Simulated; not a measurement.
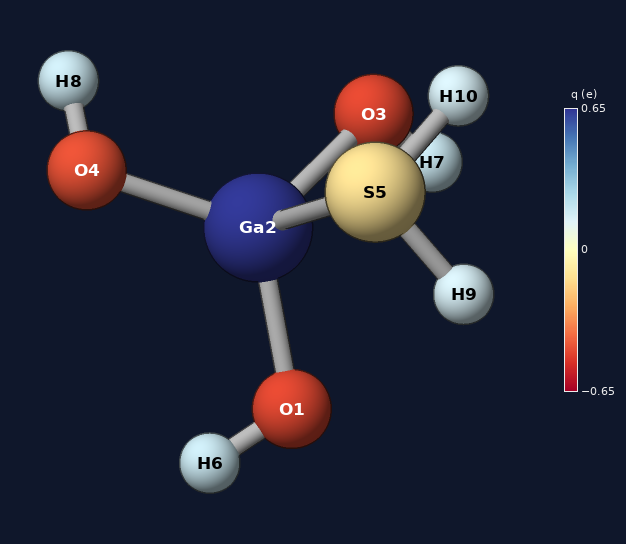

Atoms are coloured by their Mulliken charges. Computed geometry: PBE0-D4/def2-TZVP optimisation. No frequency run is at hand to confirm it as a minimum. Level of theory: RKS B3LYP-D4/def2-TZVPP.

Which atom carries the highest charge (most positive or least negative)?

Answer. Ga2 (0.64 e).

And the lowest?

Answer. O1, O3 (−0.46 e).

Give the Mulliken charges atom by atom.

```csv
atom,value (e)
O1,−0.46
Ga2,0.64
O3,−0.46
O4,−0.44
S5,−0.11
H6,0.18
H7,0.18
H8,0.18
H9,0.15
H10,0.15
```

Mulliken values depend strongly on the basis set and can even reverse the polarity of a bond.

Cost: the B3LYP-D4/def2-TZVPP single point behind this (10 atoms in its input) needed 9.5 s on 2 threads of AMD EPYC 7R13. The host was shared, so the time is rough. The program was a development build.
